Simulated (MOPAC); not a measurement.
# PM7 run of GaNH2F2 (SMILES [NH2][Ga]([F])[F])

What is the vertical ionisation energy of GaNH2F2 at PM7? 

Program for the calculation: MOPAC 23.2.5.

1 further run of the same task is left out (set aside as unsound or not needed).

### Step 1. Starting point

The species is GaNH2F2 (6 atoms), meant as a singlet with charge 0. As SMILES, `[NH2][Ga]([F])[F]`. The shape was relaxed beforehand at PM7.

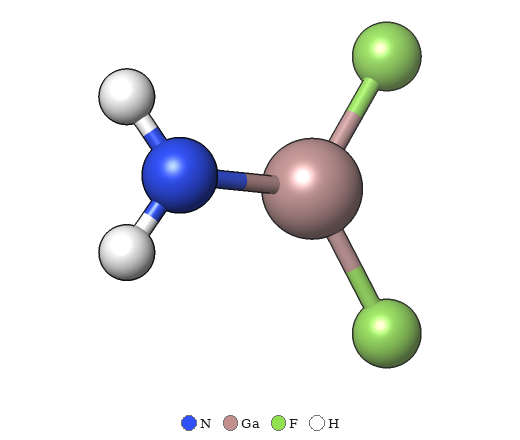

Viewed from a chosen angle; nitrogen blue, gallium pink, fluorine green, hydrogen white.

### Step 2. Vibrational wavenumbers at PM7

Contents of calc.mop:

```
PM7 FORCE THERMO(200,600,200) AUX(PRECISION=9) THREADS=1
F2GaH2N

N -0.276882 1 1.008355 1 -0.209659 1
Ga 0.288597 1 -0.706224 1 0.042751 1
F 1.711487 1 -1.111859 1 0.983269 1
F -0.432981 1 -2.078192 1 -0.776077 1
H -0.010056 1 1.687905 1 0.471583 1
H -1.216952 1 1.144120 1 -0.517602 1
```

Run with:

```console
$ mopac calc.mop
```

calc.out:

```text
MOPAC v23.2.5
PM7 CALCULATION RESULTS
[...]
           Empirical Formula: H2 N Ga F2  =     6 atoms
      MOLECULAR POINT GROUP   :   Cs
[...]
 DIPOLE           X         Y         Z       TOTAL
 POINT-CHG.    -3.425    -0.074     1.199     3.630
 HYBRID         0.143    -0.029     0.480     0.502
 SUM           -3.282    -0.103     1.680     3.689
          GRADIENT NORM =   0.07892
[...]
          ZERO POINT ENERGY      16.807 KCAL/MOL
[...]
 FREQUENCY           145.50         N 1 -- Ga2         +38.4% (388.1%)      0.0%
[...]
 FREQUENCY           155.92         Ga2 -- F 4         +22.8% (111.1%)      1.0%
[...]
 FREQUENCY          1010.95         N 1 -- H 5         +46.5% ( 84.7%)      7.7%
[...]
 FREQUENCY          1602.90         N 1 -- H 6         +48.5% ( 59.4%)      2.7%
[...]
 FREQUENCY          2772.17         N 1 -- H 6         +49.6% ( 72.1%)     97.6%
[...]
 FREQUENCY          2808.49         N 1 -- H 5         +49.8% ( 69.3%)     98.0%
[...]
   TEMP. (K)   PARTITION FUNCTION   H.O.F.    ENTHALPY  HEAT CAPACITY ENTROPY
                                   KCAL/MOL   CAL/MOLE    CAL/K/MOL  CAL/K/MOL
 298.00  VIB.     0.1119D+02                  1816.2379    11.1815    10.8938
         ROT.     0.8837D+05                   888.2803     2.9808    25.6137
         INT.     0.9889D+06                  2704.5182    14.1623    36.5075
         TRA.     0.1331D+28                  1480.4672     4.9680    40.3511
         TOT.                     -129.935    4184.9853    19.1303    76.8586
 200.00  VIB.     0.3987D+01                   850.2529     8.4316     6.9996
         ROT.     0.4859D+05                   596.1613     2.9808    24.4251
[...]
           FORCE CONSTANT IN CARTESIAN COORDINATES (Millidynes/A)
    ATOM   CHEMICAL       X               Y               Z
   NUMBER   SYMBOL  FORCE CONSTANT  FORCE CONSTANT  FORCE CONSTANT
      1       N        5.826768        6.287844        1.248818
      2      Ga        7.522957        7.995678        0.641517
      3       F        1.694432        3.791608        0.068315
      4       F        1.694108        3.736116        0.124131
      5       H        1.647344        3.180048        0.629890
      6       H        1.647526        3.399877        0.409880
[...]
 * JOB ENDED NORMALLY *
[...]
```

Run time: 0.06 s. Hardware: 1 thread of Intel Xeon 6975P-C (Granite Rapids), shared host.

### Step 3. The doublet cation: the energy at PM7

Contents of run.mop:

```
PM7 CHARGE=1 1SCF UHF DISP DOUBLET AUX(PRECISION=6) T=10M THREADS=1
F2GaH2N charge 1

N -0.276882 1 1.008355 1 -0.209659 1
Ga 0.288597 1 -0.706224 1 0.042751 1
F 1.711487 1 -1.111859 1 0.983269 1
F -0.432981 1 -2.078192 1 -0.776077 1
H -0.010056 1 1.687905 1 0.471583 1
H -1.216952 1 1.144120 1 -0.517602 1
```

Run with:

```console
$ mopac run.mop
```

run.out:

```text
MOPAC v23.2.5
PM7 CALCULATION RESULTS
[...]
           Empirical Formula: H2 N Ga F2  =     6 atoms
      MOLECULAR POINT GROUP   :   Cs
[...]
     SCF FIELD WAS ACHIEVED
[...]
                              SUM =        108.26353 KCAL/MOL = FINAL HEAT OF FORMATION
          TOTAL ENERGY            =      -1195.68229 EV
          ELECTRONIC ENERGY       =      -2365.07677 EV
          CORE-CORE REPULSION     =       1169.39448 EV
          COSMO AREA              =        100.52 SQUARE ANGSTROMS
          COSMO VOLUME            =         81.71 CUBIC ANGSTROMS
          IONIZATION POTENTIAL    =         18.873588 EV
          ALPHA SOMO LUMO (EV)    =        -18.875 -7.137
          BETA  SOMO LUMO (EV)    =        -18.874 -9.800
          NO. OF ALPHA ELECTRONS  =         12
          NO. OF BETA  ELECTRONS  =         11
          MOLECULAR WEIGHT        =        123.7543         POINT GROUP:  Cs
[...]
                             CARTESIAN COORDINATES
   1    N       -0.276882000     1.008355000    -0.209659000
   2   Ga        0.288597000    -0.706224000     0.042751000
   3    F        1.711487000    -1.111859000     0.983269000
   4    F       -0.432981000    -2.078192000    -0.776077000
   5    H       -0.010056000     1.687905000     0.471583000
   6    H       -1.216952000     1.144120000    -0.517602000
           Empirical Formula: H2 N Ga F2  =     6 atoms
      MOLECULAR POINT GROUP   :   Cs
[...]
              NET ATOMIC CHARGES AND DIPOLE CONTRIBUTIONS
  ATOM NO.   TYPE          CHARGE      No. of ELECS.   s-Pop       p-Pop
    1          N          -0.083003        5.0830     1.55852     3.52449
    2         Ga           0.934569        2.0654     1.05373     1.01170
    3          F          -0.235680        7.2357     1.96905     5.26663
    4          F          -0.235698        7.2357     1.96904     5.26665
    5          H           0.309920        0.6901     0.69008
    6          H           0.309891        0.6901     0.69011
 DIPOLE           X         Y         Z       TOTAL
 POINT-CHG.    -3.393     7.860    -0.180     8.563
 HYBRID        -0.351     0.690     0.048     0.776
 SUM           -3.744     8.550    -0.132     9.335
[...]
                    (S**2)  =    0.758615
[...]
 * JOB ENDED NORMALLY *
[...]
```

Wall time 0.02 s (1 thread of Intel Xeon 6975P-C (Granite Rapids), shared host).

### Step 4. Outcome

At PM7:

| quantity | value |
| --- | --- |
| run 2, PM7: heat of formation | -129.9 kcal/mol |
| run 2, PM7: lowest harmonic wavenumber | 146 cm⁻¹ |
| run 2, PM7: highest harmonic wavenumber | 2808 cm⁻¹ |
| run 2, PM7: zero-point energy | 70.3 kJ/mol |
| doublet cation: total energy | -43.94051 Eh |
| doublet cation: HOMO energy (over α and β) | -18.87 eV |
| doublet cation: LUMO energy (over α and β) | -9.80 eV |
| doublet cation: dispersion energy | -0.86 kJ/mol |
| doublet cation: heat of formation | 108.3 kcal/mol |
| doublet cation: ⟨S²⟩ | 0.759 |
| vertical ionisation energy (to the doublet cation) | 10.329 eV |

What this shows: Removing an electron at fixed nuclei costs 10.33 eV (997 kJ/mol). All 12 modes (run 2, PM7) are real, so the shape is a minimum at this level.
